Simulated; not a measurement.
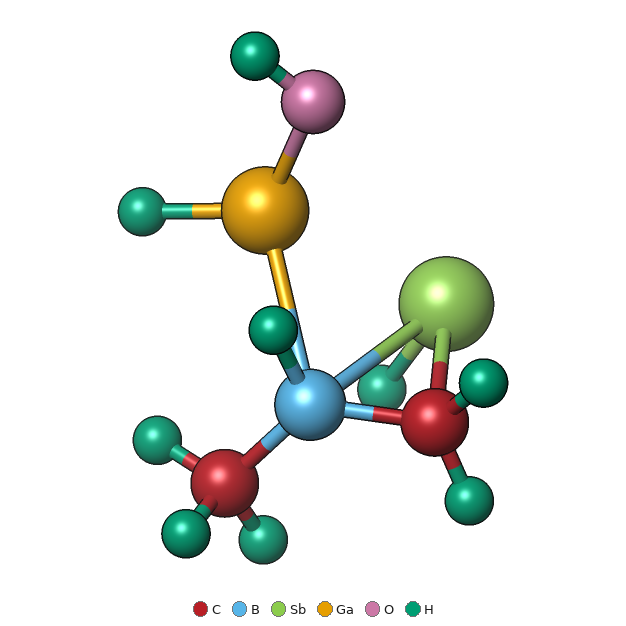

The computed structure is the end point of a PBE0-D4/def2-TZVP optimisation. No frequency run is at hand to confirm it as a minimum. Program: an electronic-structure code.

At this fixed geometry, give HOMO energy (eV), dipole (D), HOMO–LUMO gap (eV) at these levels: B3LYP-D4/def2-TZVPP; PBE-D4/def2-TZVPP; r2SCAN-D4/def2-TZVPP; ωB97M-V/def2-TZVPP.

```json
{"level": "B3LYP-D4/def2-TZVPP", "HOMO energy (eV)": "−6.79", "dipole (D)": "0.97", "HOMO–LUMO gap (eV)": "5.54"}
{"level": "PBE-D4/def2-TZVPP", "HOMO energy (eV)": "−6.05", "dipole (D)": "0.88", "HOMO–LUMO gap (eV)": "4.19"}
{"level": "r2SCAN-D4/def2-TZVPP", "HOMO energy (eV)": "−6.27", "dipole (D)": "1.03", "HOMO–LUMO gap (eV)": "4.61"}
{"level": "ωB97M-V/def2-TZVPP", "HOMO energy (eV)": "−8.89", "dipole (D)": "1.03", "HOMO–LUMO gap (eV)": "9.56"}
```

Time and hardware: 4 timed runs behind this (inputs of 15 atoms) took 9.5 to 18 s of wall time each, on one NVIDIA H100 GPU, with 2 threads of AMD EPYC 7R13. The hosts and some GPUs were shared, so the times are rough. The program was a development build.
